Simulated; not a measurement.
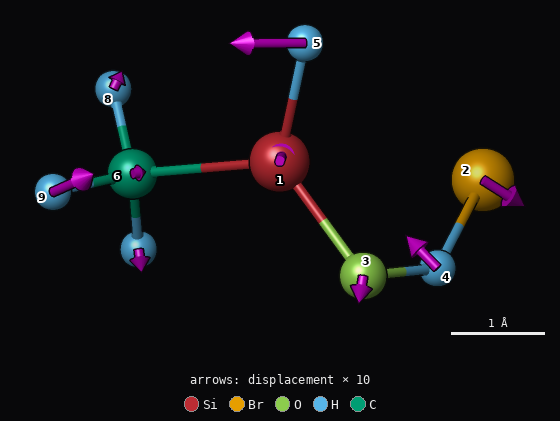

This is a constrained relaxation of CH₅BrOSi. The starting structure is drawn; purple arrows show the displacements, magnified 10 times. The two geometries are superimposed by the best rigid fit.

A ball-and-stick model, seen from a free direction.

The reaction that was planned forms Br2–H4 and breaks Si1–Br2, O3–H4 (atoms numbered from 1 in input order).

Computed with an electronic-structure code, RKS PBE0-D4/def2-SVP. Set-up: held fixed: the distance between atoms 2 (Br) and 4 (H), the distance between atoms 1 (Si) and 2 (Br), the distance between atoms 3 (O) and 4 (H), counting from 1; force threshold 0.04 eV/Å; at most 150 steps.

> Describe the change and its energy.

The energy falls by 0.139 eV in 3 geometry steps. The largest force component left free by the constraints goes from 2.1 to 0.033 eV/Å. The largest move after the best rigid fit is that of an H atom, 0.094 Å. By element the largest moves are H 0.094 Å, Si 0.076 Å, Br 0.059 Å, O 0.033 Å, C 0.018 Å. Near-neighbour distances that change, for instance: C–Si 1.884 → 1.839 Å, O–Si 1.554 → 1.598 Å, H–Si 1.451 → 1.486 Å, C–H 1.088 → 1.104 Å. Among the angles between lasting bonds that change: Br–H–O 144.0° → 151.1°, Si–O–H 101.6° → 95.1°, H–C–H 107.8° → 110.0°.

Time and hardware: a run of the PBE0-D4/def2-SVP calculation behind this (9 atoms in its input) took 8 s (wall time) on 4 threads of Arm Neoverse V1. Launch command: `dft run in.yaml --threads 4 --pin off --events-out ev --progress --plain --max-ram 9574MiB`. The host was shared with other jobs. The program was a development build.
